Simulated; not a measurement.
**Bi₂As: single-point calculation**

Bi₂As (3 atoms in the cell), computed with DFT, PBE, plane waves, PAW, no spin polarisation.

The structure was made by swapping elements on the sites of another compound; it need not be a known phase. Figures and captions count atoms from 1; the log counts them from 0 in places.

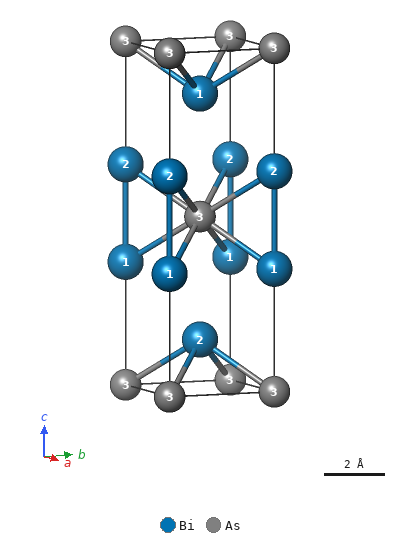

The structure as given in the input (ball-and-stick view of the cell 2 times as large as that of the calculation, set on its symmetry axes, seen slightly off an axis; atoms are numbered from 1 in the order of the input).

The input
```yaml
crystal:
  lattice:
    - [-1.9009611029, 1.9009611029, 5.7851137556]
    - [1.9009611029, -1.9009611029, 5.7851137556]
    - [1.9009611029, 1.9009611029, -5.7851137556]
  atoms:
    - { symbol: Bi, position: [0.3580276911, 0.3580276911, 0.0] }
    - { symbol: Bi, position: [0.6419723089, 0.6419723089, 0.0] }
    - { symbol: As, position: [0.0, 0.0, 0.0] }
basis:
  ecutwfc: 420
kpoints:
  mp_grid: { grid: [27, 27, 27] }
hamiltonian:
  xc: pbe
scf:
  occupations: { method: gaussian, width: 0.1 }
  n_extra_bands: 4
output:
  forces: true
  eigenvalues: true
  stress: true
```

Run on 1 thread of Intel Xeon @ 2.50GHz (Skylake/Cascade Lake), 192 GiB of memory available, shared host.

Run as:
```bash
dft run input.yaml --threads 1 --pin off --max-ram 2560MiB --backend cpu --events-out ev --progress --plain --runs-dir out
```

The program's output
```
basis.fft_grid_basis auto: the FFT boxes are laid along the combinations [[1, 0, 1], [0, 1, 1], [0, 0, 1]] of the cell's own vectors, 3.802, 3.802 and 6.379 Å long. The dense box has 27×27×45 points. Along the cell's own vectors, as sized, it would have 45×45×45, 2.78 times as many. Of the 16 symmetry operations that the crystal satisfies within crystal.symmetry.tolerance (time reversal apart; of a slab, those that keep its plane) the dense box along the cell's own vectors carries 16, and the one as laid loses 12 of those. basis.fft_grid_basis: typed keeps the cell's own vectors: state it where this run's energies or levels are differenced outside the engine with another run's, or held beside a run that keeps those vectors.
scf.n_extra_bands = 4 over 23 filled bands (N_el = 45.0): the run solves 27 bands
Engine: dft, x86_64-unknown-linux-gnu
Pseudopotentials: kind: paw
Pseudopotential: Bi, paw, valence charge 15, recommended cutoff 420 eV (normal), Bi.paw
Pseudopotential: As, paw, valence charge 15, recommended cutoff 420 eV (normal), As.paw
Functional definition: PBE
  parameter kappa = 0.804
  parameter beta = 0.06672455060314922
  exchange = pbe_x(kappa = kappa, mu = beta*pi^2/3)
  correlation = pbe_c(beta = beta)
Crystal: 3 atoms, lattice volume = 83.622 Å³
Basis set: ecut = 420 eV, 1623 PW (Γ), FFT grids on a1+a3, a2+a3, a3, exchange–correlation on 54×54×90 points (8 copies of the dense FFT grid, shifted against one another)
Bands: 27, of which v1, the nominal top of the filled ones, is band 23 counted from 1 (22 counted from 0)
Symmetry: 16 space group operations
Space group: I4/mmm (ITA 139), of the structure as read, at distance tolerance 4.4e-5 Å
k-points: 1470 of 19683
Non-local potential: Bi, projectors of the file, l = 0: 2, l = 1: 2, l = 2: 2, l = 3: 2
Non-local potential: As, projectors of the file, l = 0: 2, l = 1: 2, l = 2: 3, l = 3: 1
PAW form: soft (Blöchl's): semilocal exchange-correlation on the pseudo side does not see the compensation charge
PAW one-centre angular grid: Bi, 590 points (default); XC on 64 Gauss nodes
PAW one-centre angular grid: As, 590 points (default); XC on 64 Gauss nodes
Initial density: superposition of atomic densities (neutral atoms: chi_scale 0, normalization atom), corrected by the library's trained network
Initial wavefunctions: pseudopotential atomic-orbital guess
Functional: x = pbe(κ = 0.804, μ = 0.2195149727645171), c = pbe(β = 0.06672455060314922)
SCF iter   1: F=—  HF=-29648.680326 eV  |F-HF|=—  |Δ(HF+E_count)|=         —  Δρ=1.45e-3  dr2=3.42e-3  ethr=1.77e-3  ⟨swp⟩=6.2  Hψ=164408  notcnv=0
preconditioner: auto → Kerker (q_TF=auto, 2.461 Å⁻¹)  [metal: Δε(μ)=0.003 eV  Ē_g=17.878 eV  σ=0.100 eV  W_gap=0.02  n_scr=24 (ndim 8)  ℏωp=24.0 eV  f_vac=0.000  D(μ)=1.70/eV (n_scr^D=10)]
SCF iter   2: F=—  HF=-29648.678846 eV  |F-HF|=—  |Δ(HF+E_count)|=   1.48e-3  Δρ=8.32e-4  dr2=1.15e-3  ethr=7.61e-6  ⟨swp⟩=2.6  Hψ=87861  notcnv=0
SCF iter   3: F=—  HF=-29648.678920 eV  |F-HF|=—  |Δ(HF+E_count)|=   7.35e-5  Δρ=3.48e-4  dr2=2.29e-4  ethr=2.57e-6  ⟨swp⟩=2.0  Hψ=71888  notcnv=0
SCF iter   4: F=—  HF=-29648.678873 eV  |F-HF|=—  |Δ(HF+E_count)|=   4.72e-5  Δρ=1.57e-4  dr2=2.99e-5  ethr=5.09e-7  ⟨swp⟩=2.0  Hψ=72386  notcnv=0
SCF iter   5: F=—  HF=-29648.678859 eV  |F-HF|=—  |Δ(HF+E_count)|=   1.38e-5  Δρ=5.67e-5  dr2=5.09e-6  ethr=6.64e-8  ⟨swp⟩=2.9  Hψ=66337  notcnv=0
SCF iter   6: F=—  HF=-29648.678859 eV  |F-HF|=—  |Δ(HF+E_count)|=   4.00e-7  Δρ=2.44e-5  dr2=4.94e-7  ethr=1.13e-8  ⟨swp⟩=2.7  Hψ=70854  notcnv=0
SCF iter   7: F=-29648.678859 eV  HF=-29648.678859 eV  |F-HF|=1.92e-9  |Δ(HF+E_count)|=   2.08e-7  Δρ=3.99e-6  dr2=1.94e-8  ethr=2.22e-10  ⟨swp⟩=6.9  Hψ=186510  notcnv=0
SCF 1 converged in 7 iterations: F = -29648.678859 eV  dr2 = 1.94e-8
  greatest PAW one-centre occupation: 0.999 electrons in one spin orbital (limit 2), on the As atom at site 2 (counted from 0), in its partial waves of l = 2
SCF converged after 7 iterations
Free energy (F): -29648.678859 eV
Harris-Foulkes:  -29648.678859 eV  (|F-HF|=1.92e-9)
Internal energy: -29648.670268 eV  (E = F + TS)
E sigma→0 (E₀):  -29648.674564 eV
Entropy (-TS):   -0.008591 eV (-2.864 meV/atom)
Fermi energy:    11.486210 eV
--- Per-component energies (eV) ---
  E_band       = -390.610974
  E_kinetic    = 705.319658
  E_local      = -4567.629871  (includes V_loc(G=0)·N_el)
  E_nonlocal   = 449.404774
  E_hartree    = 1864.157328
  E_xc         = -381.866177
  E_vxc        = -367.691734  (∫ρ·V_xc dr)
  E_paw        = -23160.191388  (= ΣΔE_a)
  E_vpaw       = -338.328482  (= ΣTr[D̂ρ^β])
  E_aug_tail   = -0.000846  (compensation charges beyond the density's cutoff)
  E_ewald      = -4557.863747
  E_smearing   = -0.008591  (= −TS)
  E_closure    = -0.000000  (closes the sum)
  Σ components = -29648.678859   (vs F -29648.678859, Δ=0.00e0)
--- Forces (eV/Å), atoms counted from 1 ---
  atom   1  Bi     0.00000000     0.00000000    -0.00104676
  atom   2  Bi    -0.00000000     0.00000000     0.00104676
  atom   3  As     0.00000000    -0.00000000     0.00000000
  max |Σ_I F_I| component: 1.04e-17 eV/Å
--- Stress (GPa, compression-positive) ---
       -0.026374      -0.000000      -0.000000
       -0.000000      -0.026374       0.000000
       -0.000000       0.000000      -0.008320
  P = ⅓ Tr σ = -0.0204 GPa (-0.204 kbar)
--- Band table (eV; the first three rows and the last of 1470) ---
  k-point 0: bands = ["-24.3234", "-24.3228", "-24.3165", "-24.3165", "-24.3139", "-11.6745", "-11.6461", "-11.6258", "-11.5966", "-11.5966", "-11.5874", "-11.5863", "-11.5863", "-11.5753", "-11.5556", "-2.3638", "1.0955", "2.2985", "8.5085", "9.8116", "9.8116", "10.2943", "11.9508", "11.9508", "15.5429", "16.5436", "16.5436"]
  k-point 1: bands = ["-24.3233", "-24.3229", "-24.3165", "-24.3165", "-24.3139", "-11.6743", "-11.6447", "-11.6248", "-11.5969", "-11.5964", "-11.5920", "-11.5863", "-11.5832", "-11.5745", "-11.5559", "-2.3368", "1.1089", "2.2956", "8.2932", "9.7343", "10.0754", "10.1053", "11.8428", "12.2194", "15.6487", "16.2573", "16.5467"]
  k-point 2: bands = ["-24.3232", "-24.3229", "-24.3165", "-24.3165", "-24.3138", "-11.6737", "-11.6408", "-11.6220", "-11.5986", "-11.5977", "-11.5960", "-11.5863", "-11.5811", "-11.5721", "-11.5565", "-2.2562", "1.1484", "2.2847", "7.9124", "9.5217", "9.6395", "10.7201", "11.5555", "12.7990", "15.5388", "15.9062", "16.5717"]
  k-point 1469: bands = ["-24.3234", "-24.3228", "-24.3165", "-24.3165", "-24.3139", "-11.7049", "-11.6512", "-11.6409", "-11.6407", "-11.6195", "-11.5834", "-11.5602", "-11.5430", "-11.5413", "-11.5407", "-1.7612", "-0.6341", "3.4606", "9.3170", "9.3593", "9.7579", "11.7681", "12.3547", "14.0046", "14.1178", "14.4411", "14.5314"]
```

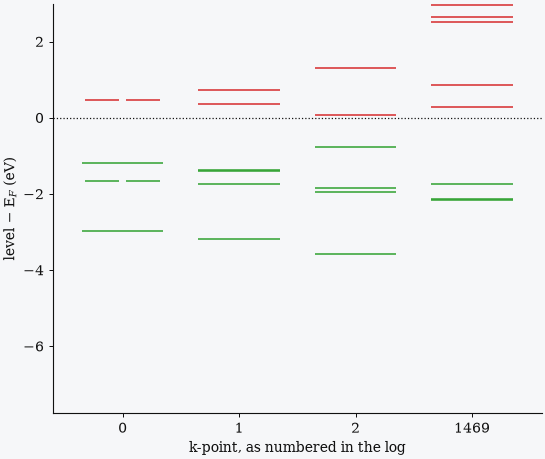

Kohn–Sham levels near the Fermi level (dotted) at the few k-points that the log prints; levels within 0.02 eV of each other stand side by side. The system is metallic on the full mesh.

Results in brief

| quantity | value |
| --- | --- |
| outcome | converged |
| space group (tolerance 0.01 Å) | I4/mmm (139) |
| electrons treated | 45 |
| free energy | −29648.6789 eV |
| Fermi energy | 11.486 eV |
| gap on the k-point mesh | none (metallic) |
| pressure | −0.02 GPa |
| largest force (length of the vector) | 0.001 eV/Å |
| wall time | 3.5 min |
| peak memory | 2.2 GiB |

Notes

Settings chosen away from the usual ones: scf.n_extra_bands set to 4; kpoints.mp_grid.grid set to [27, 27, 27] (from [18, 18, 18]). Spin–orbit coupling is left out, which matters for Bi.
